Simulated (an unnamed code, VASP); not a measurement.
# ZnSe in two plane-wave programs

Wanted: the spread between two codes on one cell, functional and k mesh. The cell is taken from a series of runs on this material, whose earlier steps may have relaxed or scaled it; both programs get it as it stands.

Main program and level: unnamed code; plane waves, with VASP 6.6.1 beside it; zone-centre phonons at PBEsol.

**1. Starting point**

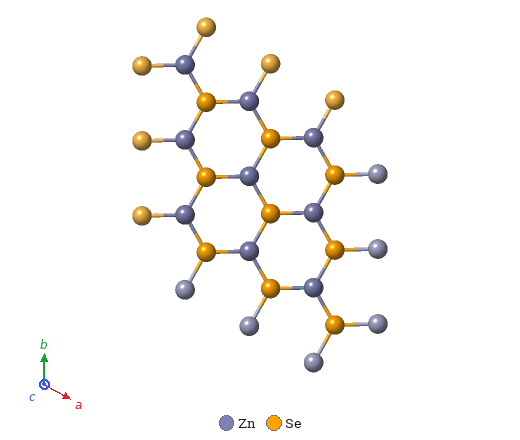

The starting structure, seen from above (zinc blue, selenium orange). 3×3×1 cells are drawn. Some periodic images of atoms are drawn too.

The cell holds 2 atoms: 1 Zn and 1 Se. Its edges and angles: a = 4.031 Å, b = 4.092 Å, c = 24.200 Å, α = 90.0°, β = 90.0°, γ = 119.5°. Vacuum lies along c.

**2. The unnamed code: zone-centre phonons, PBEsol**

The unnamed code runs on its PAW soft_1 files.

Second derivatives magnify differences that forces hide, and they need a tight electronic threshold.

input.yaml reads:

```yaml
crystal:
  lattice:
    - [4.0314105662, 0.0, 0.0]
    - [-2.0157052831, 3.5611300426, 0.0]
    - [0.0, 0.0, 24.2]
  atoms:
    - { symbol: Zn, position: [0.3346066138, 0.6692132276, 0.4132360727] }
    - { symbol: Se, position: [0.6653933862, 0.3307867724, 0.4132102083] }
  periodic: [true, true, false]
kpoints:
  mp_grid: { grid: [9, 9, 1] }
hamiltonian:
  xc: pbesol
  pseudopotentials: { kind: paw, paw: { folder: soft_1 }, xc_functional: pbe }
scf:
  occupations: { method: fixed }
output:
  eigenvalues: true
phonons:
  method: dfpt
```

The run is started by

```sh
$ dft run input.yaml --threads 4 --pin off --max-ram 16384MiB --backend cpu --events-out ev --progress --plain --runs-dir out
```

Numbers of over 12 decimals in the logs are rounded to 6 here.

Log:

```text
zone centre: on kpoints.mp_grid the ground state, and the responses unless they are solved on pairs of k-points, stand on 25 of the mesh's 81 k-points, reduced under 2 symmetry operations, with k and −k counted as one. Each operation leaves every solved displacement unchanged or reverses it
Engine: dft, aarch64-unknown-linux-gnu
Pseudopotentials: kind: paw
Pseudopotential: Zn, paw, valence charge 12, recommended cutoff 420 eV (normal), soft_1/Zn.paw
Pseudopotential: Se, paw, valence charge 16, recommended cutoff 420 eV (normal), soft_1/Se.paw
Functional definition: PBEsol
  exchange = pbesol_x
  correlation = pbesol_c
Crystal: 2 atoms, lattice volume = 347.424 Å³
Basis set: ecut = 420 eV, 6773 PW (Γ), exchange–correlation on 60×60×324 points (8 copies of the dense FFT grid, shifted against one another)
Bands: 18, of which v1, the nominal top of the filled ones, is band 14 counted from 1 (13 counted from 0)
Symmetry: 2 space group operations
k-points: 25 of 81 (time reversal used)
Non-local potential: Zn, projectors of the file, l = 0: 2, l = 1: 2, l = 2: 3, l = 3: 1
Non-local potential: Se, projectors of the file, l = 0: 2, l = 1: 2, l = 2: 3, l = 3: 1
PAW form: soft (Blöchl's): semilocal exchange-correlation on the pseudo side does not see the compensation charge
PAW frozen core: Zn, regenerated for the run's functional, and the local potential with it (the file was generated under x = pbe(κ = 0.804, μ = 0.219515), c = pbe(β = 0.066725))
PAW frozen core: Se, regenerated for the run's functional, and the local potential with it (the file was generated under x = pbe(κ = 0.804, μ = 0.219515), c = pbe(β = 0.066725))
PAW one-centre angular grid: Zn, 590 points (default); XC on 64 Gauss nodes
PAW one-centre angular grid: Se, 590 points (default); XC on 64 Gauss nodes
Initial density: superposition of atomic densities (neutral atoms: chi_scale 0, normalization atom)
Initial wavefunctions: pseudopotential atomic-orbital guess
Functional: x = pbesol(κ = 0.804, μ = 0.123457), c = pbesol(β = 0.046)
SCF iter   1: F=—  HF=-8706.282677 eV  |F-HF|=—  |Δ(HF+E_count)|=         —  Δρ=1.56e-2  dr2=1.41e0  ethr=3.10e-3  ⟨swp⟩=5.9  Hψ=2329  notcnv=0  defer=45
preconditioner: auto → Resta (q_TF=auto, 1.793 Å⁻¹)  ε∞=1.6  [insulator: Δε(μ)=2.066 eV  Ē_g=10.536 eV  n_scr=22 (ndim 8)  ℏωp=8.5 eV  f_vac=0.811  ε∞_Penn≈1.6  vacuum switching on, ρ_ref=8.1e-3 e/Å³]
SCF iter   2: F=—  HF=-8705.883577 eV  |F-HF|=—  |Δ(HF+E_count)|=   3.99e-1  Δρ=1.01e-2  dr2=1.60e-1  ethr=3.10e-3  ⟨swp⟩=3.2  Hψ=1010  notcnv=0  defer=42
SCF iter   3: F=—  HF=-8705.831858 eV  |F-HF|=—  |Δ(HF+E_count)|=   5.17e-2  Δρ=3.25e-3  dr2=3.51e-2  ethr=5.71e-4  ⟨swp⟩=3.1  Hψ=1156  notcnv=0  defer=47
SCF iter   4: F=—  HF=-8705.826903 eV  |F-HF|=—  |Δ(HF+E_count)|=   4.96e-3  Δρ=1.56e-3  dr2=7.37e-3  ethr=1.25e-4  ⟨swp⟩=2.0  Hψ=843  notcnv=0  defer=49
SCF iter   5: F=—  HF=-8705.826141 eV  |F-HF|=—  |Δ(HF+E_count)|=   7.62e-4  Δρ=5.51e-4  dr2=6.34e-4  ethr=2.63e-5  ⟨swp⟩=3.7  Hψ=1182  notcnv=0  defer=50
SCF iter   6: F=—  HF=-8705.826258 eV  |F-HF|=—  |Δ(HF+E_count)|=   1.17e-4  Δρ=1.05e-4  dr2=2.49e-5  ethr=2.26e-6  ⟨swp⟩=2.8  Hψ=698  notcnv=0  defer=50
SCF iter   7: F=—  HF=-8705.826266 eV  |F-HF|=—  |Δ(HF+E_count)|=   8.10e-6  Δρ=2.34e-5  dr2=8.53e-7  ethr=8.89e-8  ⟨swp⟩=2.4  Hψ=844  notcnv=0  defer=50
SCF iter   8: F=—  HF=-8705.826293 eV  |F-HF|=—  |Δ(HF+E_count)|=   2.68e-5  Δρ=2.28e-6  dr2=3.59e-8  ethr=3.05e-9  ⟨swp⟩=2.9  Hψ=987  notcnv=0  defer=47
SCF iter   9: F=—  HF=-8705.826293 eV  |F-HF|=—  |Δ(HF+E_count)|=   1.59e-8  Δρ=1.45e-6  dr2=1.19e-8  ethr=1.28e-10  ⟨swp⟩=3.2  Hψ=774  notcnv=0  defer=47
SCF iter  10: F=—  HF=-8705.826293 eV  |F-HF|=—  |Δ(HF+E_count)|=   4.80e-9  Δρ=3.56e-7  dr2=3.96e-10  ethr=4.26e-11  ⟨swp⟩=2.3  Hψ=819  notcnv=0  defer=47
SCF iter  11: F=-8705.826293 eV  HF=-8705.826293 eV  |F-HF|=5.82e-11  |Δ(HF+E_count)|=   1.22e-9  Δρ=6.43e-8  dr2=2.20e-11  ethr=1.00e-12  ⟨swp⟩=19.2  Hψ=4315  notcnv=0
SCF 1 converged in 11 iterations: F = -8705.826293 eV  dr2 = 2.20e-11
  greatest PAW one-centre occupation: 1.000 electrons in one spin orbital (limit 2), on the Se atom at site 1 (counted from 0), in its partial waves of l = 2
DFPT response loops at Γ: preconditioner auto → none (the input reference at scf.mixing.eps_inf says where Resta's filter doesn't serve); β = 0.50; Broyden in place of MSR1
SCF converged after 11 iterations
Free energy (F): -8705.826293 eV
Harris-Foulkes:  -8705.826293 eV  (|F-HF|=5.82e-11)
Internal energy: -8705.826293 eV  (E = F + TS)
E sigma→0 (E₀):  -8705.826293 eV
Fermi energy:    -6.006316 eV
--- Per-component energies (eV) ---
  E_band       = -726.056374
  E_kinetic    = 257.588510
  E_local      = -31785.993766  (includes V_loc(G=0)·N_el)
  E_nonlocal   = 468.443649
  E_hartree    = 15541.541893
  E_xc         = -161.130733
  E_vxc        = -140.034167  (∫ρ·V_xc dr)
  E_paw        = -3946.495000  (= ΣΔE_a)
  E_vpaw       = -609.143579  (= ΣTr[D̂ρ^β])
  E_aug_tail   = -0.000634  (compensation charges beyond the density's cutoff)
  E_ewald      = 10918.413980
  E_core_change = 1.805808  (= ΣΔE_core)
  E_smearing   = -0.000000  (= −TS)
  E_closure    = 0.000000  (closes the sum)
  Σ components = -8705.826293   (vs F -8705.826293, Δ=0.00e0)
--- Band table (eV; the first three rows and the last of 25) ---
  k-point 0: bands = [... 10 lower, -11.8650, -7.4638, -6.1563, -6.0063, -4.2988, -0.6072 (-0.6090°), -0.3259, 0.4886]
  k-point 1: bands = [... 10 lower, -11.8618, -7.3494, -7.0827, -6.2060, -3.4244, -0.4589 (-0.4606°), -0.2684, 0.3205]
  k-point 2: bands = [... 10 lower, -11.8544, -8.4323, -7.0345, -6.6549, -2.4825, -0.3869 (-0.3870°), -0.1817, 0.6617]
  k-point 24: bands = [... 10 lower, -11.8040, -9.6950, -8.0907, -6.3777, -1.1684, -0.9913, 0.4521, 1.3098]
  ° read free of the cell's end (the report's vacuum.weakly_bound_levels)
--- Phonons (Γ-DFPT): 6 representative perturbations + reference, on 25 of 81 k-points (Σ response iterations 28) ---
  k mesh reduced under 2 symmetry operations, with k and −k counted as one. Each operation leaves every solved displacement unchanged or reverses it
  ASR residual: 1.286e-4 → 0.000e0 eV/Å²; symmetrization residual: 9.538e-6 eV/Å²
  ASR residual per site (eV/Å²): 1.29e-4 9.95e-5
  Γ frequencies (cm⁻¹): 0.00 0.00 0.00 10.72 262.51 263.99
  non-analytic LO–TO correction: not included (Born effective charges unavailable; polar crystals: no LO–TO splitting at Γ)
```

Wall time 34 s (4 threads of Arm Neoverse V2, shared host); peak memory 1.1 GiB.

(Continued in part 2 of 3.)

[Lines on the potential files, build, host, timing and source positions are cut from VASP's logs without a mark.]

[Logs are printed without paths, hosts, clocks, repeated set-up lines and the standing remarks that a program may print on its own settings, such as how far it seeks lower states.]

[Hosts, paths, dates, database ids (printed as entryN), source tags and the programs' standing remarks are cut or masked in the printed files.]
